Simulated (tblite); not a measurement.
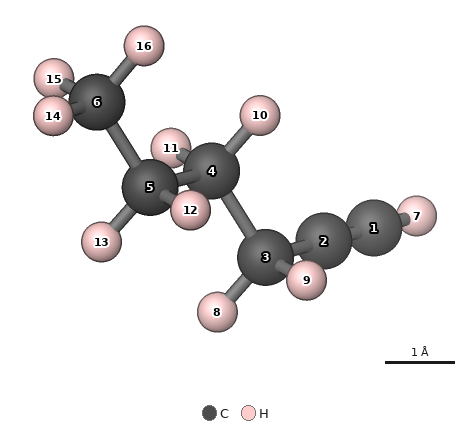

The structure as given in the input (ball-and-stick view, seen at a tilt; atoms are numbered from 1 in the order of the input). Bond lengths as drawn: C–C 1.21 to 1.54 Å and C–H 1.06 to 1.11 Å.

Run report: C6H10, geometry relaxation

The run: geometry relaxation of C6H10, SMILES C#CCCCC. Method and program: GFN2-xTB geometry optimisation, gas phase (tblite 0.8.0).

Input file:
```
{"job": {"xc": "GFN2-xTB", "basis": "xTB", "kind": "relax"}, "charge": 0, "multiplicity": 1}
C      3.593000     0.300400    -0.563200
C      2.476300    -0.166200    -0.589200
C      1.141100    -0.758200    -0.598800
C      0.099400     0.227500    -0.042900
C     -1.305900    -0.383600    -0.048000
C     -2.338800     0.584200     0.506000
H      4.564100     0.727100    -0.550800
H      0.872100    -1.014600    -1.627900
H      1.131100    -1.686500    -0.018400
H      0.366100     0.487100     0.999600
H      0.107400     1.149600    -0.616900
H     -1.325900    -1.311000     0.532800
H     -1.587700    -0.641800    -1.073100
H     -3.326600     0.133300     0.481300
H     -2.367900     1.518700    -0.073700
H     -2.105400     0.842900     1.559600
```

The first line tells a small driver script what to run in tblite; the rest is the geometry in Å.

Run on 1 CPU thread, shared host.

Launch command:
```bash
OMP_NUM_THREADS=1 python <driver script> task.json out
```

What the program printed:
```
step      E/eV     max force
  0    -486.37392    1.128
  1    -486.37051    2.850
  2    -486.40220    0.456
  3    -486.40716    0.254
  4    -486.40988    0.123
  5    -486.41227    0.125
  6    -486.41287    0.068
  7    -486.41340    0.046
  8    -486.41360    0.035
  9    -486.41360    0.035
 10    -486.41365    0.069
 11    -486.41373    0.038
 12    -486.41379    0.025
 13    -486.41387    0.022
 14    -486.41390    0.020
 15    -486.41395    0.019
 16    -486.41398    0.019
 17    -486.41402    0.017
 18    -486.41404    0.012
 19    -486.41406    0.012
 20    -486.41408    0.012
 21    -486.41410    0.010
 22    -486.41412    0.009
 23    -486.41413    0.008
 24    -486.41413    0.006
 25    -486.41414    0.006
 26    -486.41415    0.006
 27    -486.41416    0.007
 28    -486.41416    0.006
 29    -486.41417    0.006
 30    -486.41418    0.009
 31    -486.41418    0.010
 32    -486.41419    0.007
 33    -486.41420    0.007
 34    -486.41421    0.007
 35    -486.41421    0.006
 36    -486.41422    0.005
 37    -486.41422    0.005
 38    -486.41423    0.005
 39    -486.41423    0.005
 40    -486.41424    0.006
 41    -486.41424    0.006
 42    -486.41424    0.005
 43    -486.41425    0.005
 44    -486.41425    0.004
 45    -486.41426    0.005
 46    -486.41426    0.006
 47    -486.41426    0.005
 48    -486.41427    0.003
```

Trajectory as extended XYZ (Å, eV, eV/Å), 12 frames, from step=0 to step=48:
```
16
Properties=species:S:1:pos:R:3:forces:R:3 step=0 energy=-486.37392
C     3.5930    0.3004   -0.5632   -1.0550  -0.3970  -0.0310
C     2.4763   -0.1662   -0.5892    1.0600   0.2570   0.0760
C     1.1411   -0.7582   -0.5988    0.1440   0.3860  -0.0770
C     0.0994    0.2275   -0.0429    0.0160  -0.3610   0.6470
C    -1.3059   -0.3836   -0.0480    0.0650   0.1050  -0.2000
C    -2.3388    0.5842    0.5060    0.0530   0.4340   0.5170
H     4.5641    0.7271   -0.5508   -0.4280  -0.1770  -0.0080
H     0.8721   -1.0146   -1.6279    0.0600   0.0170  -0.0450
H     1.1311   -1.6865   -0.0184    0.0970   0.1130   0.0560
H     0.3661    0.4871    0.9996   -0.0480  -0.0870  -0.3800
H     0.1074    1.1496   -0.6169    0.0080   0.0690  -0.1460
H    -1.3259   -1.3110    0.5328    0.0960   0.1000   0.0230
H    -1.5877   -0.6418   -1.0731    0.0610  -0.0020  -0.0210
H    -3.3266    0.1333    0.4813   -0.0550   0.0260   0.0080
H    -2.3679    1.5187   -0.0737    0.0520  -0.3540   0.1840
H    -2.1054    0.8429    1.5596   -0.1240  -0.1270  -0.6040
16
Properties=species:S:1:pos:R:3:forces:R:3 step=4 energy=-486.40988
C     3.5817    0.2982   -0.5638   -0.0530   0.0080  -0.0030
C     2.4808   -0.1727   -0.5864   -0.0830  -0.0870   0.0250
C     1.1464   -0.7482   -0.5999   -0.0480   0.0310  -0.0250
C     0.1000    0.2218   -0.0343    0.0010  -0.0420   0.0760
C    -1.3056   -0.3795   -0.0501    0.0290  -0.0050  -0.0590
C    -2.3395    0.5880    0.5129    0.0230   0.0020   0.0330
H     4.5450    0.7190   -0.5511   -0.0880  -0.0410  -0.0010
H     0.8767   -1.0110   -1.6283    0.0560   0.0510  -0.0190
H     1.1383   -1.6764   -0.0179    0.0810   0.0650   0.0370
H     0.3666    0.4844    0.9934    0.0190  -0.0250  -0.0230
H     0.1077    1.1445   -0.6178    0.0050   0.0020  -0.0390
H    -1.3215   -1.3046    0.5331    0.0480   0.0400   0.0200
H    -1.5842   -0.6406   -1.0751    0.0470   0.0250  -0.0090
H    -3.3271    0.1367    0.4829   -0.0610   0.0060   0.0180
H    -2.3653    1.5084   -0.0676    0.0220  -0.0240   0.0080
H    -2.1076    0.8409    1.5465    0.0000  -0.0060  -0.0400
16
Properties=species:S:1:pos:R:3:forces:R:3 step=8 energy=-486.41360
C     3.5707    0.2983   -0.5642   -0.0280   0.0020   0.0020
C     2.4739   -0.1803   -0.5832    0.0100   0.0340   0.0010
C     1.1410   -0.7475   -0.6009    0.0110  -0.0180   0.0030
C     0.0994    0.2220   -0.0323    0.0000   0.0110  -0.0190
C    -1.3041   -0.3792   -0.0523   -0.0150   0.0100   0.0170
C    -2.3400    0.5856    0.5128   -0.0100   0.0010  -0.0080
H     4.5339    0.7136   -0.5511   -0.0090  -0.0060   0.0020
H     0.8828   -1.0045   -1.6328   -0.0120  -0.0050  -0.0020
H     1.1479   -1.6697   -0.0124   -0.0220  -0.0220   0.0050
H     0.3702    0.4813    0.9938    0.0080   0.0000   0.0000
H     0.1087    1.1427   -0.6206    0.0060   0.0060   0.0060
H    -1.3146   -1.3005    0.5355    0.0170  -0.0090  -0.0050
H    -1.5772   -0.6376   -1.0786    0.0230  -0.0010  -0.0010
H    -3.3318    0.1389    0.4856    0.0140   0.0100   0.0040
H    -2.3622    1.5059   -0.0672    0.0020  -0.0040  -0.0060
H    -2.1062    0.8401    1.5444    0.0080  -0.0100   0.0000
16
Properties=species:S:1:pos:R:3:forces:R:3 step=13 energy=-486.41387
C     3.5690    0.2997   -0.5638    0.0000   0.0090   0.0020
C     2.4721   -0.1778   -0.5830   -0.0170  -0.0140   0.0020
C     1.1406   -0.7490   -0.6006   -0.0090   0.0030   0.0030
C     0.0996    0.2222   -0.0328    0.0020   0.0100  -0.0060
C    -1.3041   -0.3788   -0.0517    0.0090   0.0000   0.0010
C    -2.3400    0.5861    0.5126    0.0020  -0.0120  -0.0100
H     4.5330    0.7132   -0.5507   -0.0110   0.0010   0.0020
H     0.8814   -1.0054   -1.6326   -0.0040  -0.0060   0.0010
H     1.1452   -1.6720   -0.0121   -0.0050   0.0080  -0.0060
H     0.3713    0.4813    0.9930    0.0080   0.0020   0.0060
H     0.1096    1.1439   -0.6203    0.0050  -0.0100   0.0050
H    -1.3124   -1.3012    0.5348    0.0060   0.0030  -0.0010
H    -1.5743   -0.6378   -1.0784    0.0050  -0.0010  -0.0080
H    -3.3316    0.1398    0.4861    0.0010   0.0040   0.0010
H    -2.3620    1.5058   -0.0682    0.0030  -0.0010   0.0010
H    -2.1052    0.8389    1.5442    0.0060   0.0030   0.0050
16
Properties=species:S:1:pos:R:3:forces:R:3 step=17 energy=-486.41402
C     3.5651    0.3019   -0.5630   -0.0080  -0.0030   0.0020
C     2.4693   -0.1784   -0.5824    0.0130  -0.0110  -0.0040
C     1.1383   -0.7494   -0.6006    0.0050  -0.0050  -0.0060
C     0.1001    0.2233   -0.0325    0.0010  -0.0030   0.0050
C    -1.3024   -0.3787   -0.0521   -0.0060   0.0010  -0.0010
C    -2.3389    0.5853    0.5120    0.0000   0.0060   0.0050
H     4.5297    0.7136   -0.5498   -0.0080   0.0080   0.0030
H     0.8792   -1.0073   -1.6321   -0.0060   0.0040  -0.0040
H     1.1416   -1.6724   -0.0127    0.0000  -0.0010   0.0070
H     0.3738    0.4817    0.9932   -0.0010   0.0010   0.0020
H     0.1115    1.1441   -0.6199    0.0000   0.0090  -0.0040
H    -1.3089   -1.3011    0.5342   -0.0010   0.0000   0.0010
H    -1.5705   -0.6381   -1.0796   -0.0010   0.0010   0.0010
H    -3.3314    0.1408    0.4866    0.0050  -0.0060  -0.0020
H    -2.3609    1.5052   -0.0686    0.0040  -0.0020   0.0020
H    -2.1032    0.8384    1.5438    0.0020   0.0000  -0.0070
16
Properties=species:S:1:pos:R:3:forces:R:3 step=21 energy=-486.41410
C     3.5629    0.3028   -0.5622    0.0080   0.0010   0.0000
C     2.4695   -0.1822   -0.5832   -0.0070   0.0000  -0.0040
C     1.1377   -0.7505   -0.6012   -0.0040  -0.0020   0.0050
C     0.1008    0.2238   -0.0323    0.0020   0.0010  -0.0080
C    -1.3019   -0.3784   -0.0523    0.0080   0.0010   0.0020
C    -2.3383    0.5853    0.5120    0.0030  -0.0020  -0.0050
H     4.5266    0.7162   -0.5484    0.0020   0.0090   0.0030
H     0.8769   -1.0073   -1.6327   -0.0020  -0.0010   0.0040
H     1.1399   -1.6725   -0.0117   -0.0050  -0.0060  -0.0030
H     0.3746    0.4821    0.9936   -0.0020  -0.0020  -0.0060
H     0.1124    1.1450   -0.6200    0.0010  -0.0070   0.0060
H    -1.3079   -1.3008    0.5342   -0.0030   0.0010  -0.0010
H    -1.5695   -0.6378   -1.0799   -0.0020   0.0020   0.0030
H    -3.3302    0.1399    0.4865    0.0010   0.0000   0.0000
H    -2.3595    1.5049   -0.0686   -0.0030   0.0050  -0.0040
H    -2.1016    0.8386    1.5430    0.0000   0.0010   0.0080
16
Properties=species:S:1:pos:R:3:forces:R:3 step=26 energy=-486.41415
C     3.5620    0.3032   -0.5616   -0.0030  -0.0010   0.0000
C     2.4692   -0.1837   -0.5843    0.0030   0.0020   0.0030
C     1.1372   -0.7518   -0.6012    0.0010  -0.0020  -0.0040
C     0.1017    0.2235   -0.0327   -0.0010  -0.0020   0.0040
C    -1.3009   -0.3781   -0.0523   -0.0050   0.0000  -0.0010
C    -2.3371    0.5857    0.5119   -0.0020   0.0030   0.0030
H     4.5243    0.7198   -0.5467   -0.0020   0.0030   0.0010
H     0.8749   -1.0083   -1.6322    0.0020  -0.0030  -0.0050
H     1.1375   -1.6741   -0.0121    0.0040  -0.0020   0.0000
H     0.3753    0.4819    0.9929    0.0030  -0.0010   0.0040
H     0.1136    1.1448   -0.6198    0.0020   0.0010  -0.0060
H    -1.3075   -1.3005    0.5339    0.0000  -0.0010   0.0010
H    -1.5692   -0.6373   -1.0797   -0.0010   0.0010  -0.0010
H    -3.3287    0.1397    0.4866   -0.0010   0.0000   0.0010
H    -2.3592    1.5052   -0.0692    0.0010   0.0000   0.0020
H    -2.1008    0.8389    1.5433    0.0000   0.0020  -0.0030
16
Properties=species:S:1:pos:R:3:forces:R:3 step=30 energy=-486.41418
C     3.5615    0.3034   -0.5612    0.0000   0.0050   0.0010
C     2.4692   -0.1843   -0.5844   -0.0060  -0.0020  -0.0010
C     1.1373   -0.7530   -0.6019   -0.0010  -0.0010   0.0020
C     0.1021    0.2229   -0.0327    0.0010  -0.0010  -0.0070
C    -1.3011   -0.3778   -0.0524    0.0030   0.0010   0.0030
C    -2.3368    0.5863    0.5122   -0.0010  -0.0020  -0.0030
H     4.5226    0.7230   -0.5452   -0.0020  -0.0010   0.0010
H     0.8745   -1.0099   -1.6329    0.0040   0.0020   0.0010
H     1.1376   -1.6754   -0.0129    0.0040  -0.0010   0.0000
H     0.3763    0.4813    0.9931   -0.0010  -0.0030  -0.0080
H     0.1148    1.1440   -0.6207    0.0010  -0.0050   0.0050
H    -1.3078   -1.3003    0.5340   -0.0020   0.0010  -0.0010
H    -1.5698   -0.6367   -1.0798    0.0010   0.0010   0.0030
H    -3.3282    0.1399    0.4869   -0.0040   0.0030   0.0030
H    -2.3592    1.5056   -0.0690    0.0000   0.0020  -0.0010
H    -2.1004    0.8400    1.5433    0.0010   0.0010   0.0020
16
Properties=species:S:1:pos:R:3:forces:R:3 step=34 energy=-486.41421
C     3.5596    0.3051   -0.5602   -0.0050   0.0040   0.0020
C     2.4683   -0.1849   -0.5844    0.0050  -0.0010  -0.0020
C     1.1372   -0.7553   -0.6027    0.0030   0.0000  -0.0010
C     0.1028    0.2214   -0.0336   -0.0010  -0.0030   0.0030
C    -1.3011   -0.3773   -0.0520   -0.0040  -0.0030  -0.0030
C    -2.3367    0.5872    0.5125    0.0040   0.0030   0.0030
H     4.5196    0.7271   -0.5430    0.0000  -0.0020   0.0000
H     0.8752   -1.0119   -1.6339    0.0020   0.0010   0.0010
H     1.1387   -1.6778   -0.0138   -0.0010   0.0010   0.0010
H     0.3779    0.4794    0.9918    0.0000  -0.0010   0.0010
H     0.1169    1.1422   -0.6213   -0.0020   0.0020  -0.0020
H    -1.3086   -1.2999    0.5339   -0.0020  -0.0010   0.0020
H    -1.5702   -0.6357   -1.0793   -0.0030  -0.0020  -0.0030
H    -3.3284    0.1410    0.4881    0.0040   0.0040   0.0010
H    -2.3591    1.5066   -0.0689    0.0000  -0.0020   0.0000
H    -2.0996    0.8416    1.5434    0.0000  -0.0010  -0.0010
16
Properties=species:S:1:pos:R:3:forces:R:3 step=39 energy=-486.41423
C     3.5579    0.3078   -0.5590    0.0020   0.0010   0.0000
C     2.4683   -0.1859   -0.5849   -0.0020   0.0010   0.0020
C     1.1375   -0.7567   -0.6032    0.0000   0.0010   0.0000
C     0.1029    0.2200   -0.0340    0.0000   0.0000  -0.0020
C    -1.3016   -0.3776   -0.0524    0.0020   0.0010   0.0020
C    -2.3358    0.5882    0.5128   -0.0010  -0.0010  -0.0020
H     4.5179    0.7296   -0.5415    0.0010   0.0010   0.0000
H     0.8760   -1.0131   -1.6345   -0.0010  -0.0020   0.0010
H     1.1392   -1.6791   -0.0141   -0.0010   0.0020  -0.0020
H     0.3788    0.4779    0.9913   -0.0030  -0.0010  -0.0010
H     0.1174    1.1410   -0.6218   -0.0020  -0.0030   0.0020
H    -1.3099   -1.2999    0.5341   -0.0010   0.0000  -0.0030
H    -1.5714   -0.6357   -1.0798    0.0000  -0.0010   0.0030
H    -3.3277    0.1428    0.4893   -0.0020   0.0000   0.0000
H    -2.3587    1.5071   -0.0692    0.0040   0.0010   0.0000
H    -2.0985    0.8425    1.5436    0.0050   0.0010  -0.0010
16
Properties=species:S:1:pos:R:3:forces:R:3 step=43 energy=-486.41425
C     3.5569    0.3101   -0.5581   -0.0020  -0.0050  -0.0010
C     2.4682   -0.1857   -0.5847    0.0010   0.0010   0.0000
C     1.1376   -0.7575   -0.6037    0.0000   0.0010   0.0000
C     0.1029    0.2188   -0.0345   -0.0030  -0.0020   0.0020
C    -1.3019   -0.3779   -0.0526   -0.0030  -0.0030  -0.0020
C    -2.3350    0.5889    0.5128    0.0020   0.0010   0.0020
H     4.5171    0.7317   -0.5405   -0.0040   0.0020   0.0010
H     0.8763   -1.0146   -1.6350    0.0010   0.0030   0.0010
H     1.1390   -1.6799   -0.0147    0.0020   0.0000   0.0010
H     0.3785    0.4764    0.9909   -0.0010   0.0000  -0.0010
H     0.1171    1.1398   -0.6220    0.0000   0.0030  -0.0010
H    -1.3112   -1.3003    0.5337    0.0010  -0.0020   0.0020
H    -1.5724   -0.6362   -1.0795    0.0000   0.0000  -0.0030
H    -3.3275    0.1444    0.4904    0.0020   0.0020   0.0000
H    -2.3571    1.5078   -0.0694    0.0020  -0.0020   0.0010
H    -2.0960    0.8433    1.5433    0.0010   0.0010  -0.0020
16
Properties=species:S:1:pos:R:3:forces:R:3 step=48 energy=-486.41427
C     3.5559    0.3110   -0.5573    0.0020   0.0000   0.0000
C     2.4676   -0.1854   -0.5844   -0.0020   0.0000   0.0000
C     1.1375   -0.7583   -0.6040    0.0000  -0.0010   0.0000
C     0.1021    0.2174   -0.0351    0.0020   0.0010   0.0000
C    -1.3027   -0.3792   -0.0531    0.0020   0.0020   0.0000
C    -2.3336    0.5896    0.5129    0.0000   0.0000  -0.0010
H     4.5149    0.7350   -0.5388    0.0000   0.0000   0.0000
H     0.8769   -1.0153   -1.6353    0.0000   0.0010  -0.0010
H     1.1397   -1.6807   -0.0150    0.0000   0.0000   0.0010
H     0.3775    0.4747    0.9904   -0.0010   0.0010   0.0010
H     0.1165    1.1387   -0.6223   -0.0010  -0.0030   0.0010
H    -1.3124   -1.3014    0.5336    0.0000   0.0010  -0.0030
H    -1.5738   -0.6369   -1.0801    0.0000  -0.0010   0.0010
H    -3.3268    0.1470    0.4918   -0.0010   0.0020   0.0020
H    -2.3543    1.5082   -0.0696    0.0000   0.0000  -0.0020
H    -2.0926    0.8445    1.5427    0.0000  -0.0010   0.0020
```

Key numbers:

```tsv
quantity	value
outcome	converged
total energy	−486.4143 eV
peak memory	0.23 GiB
```

The GFN2-xTB geometry optimisation behind this (16 atoms in its input) needed 0.22 s (wall time) on one thread of Arm Neoverse V1. The machine was shared with other jobs.
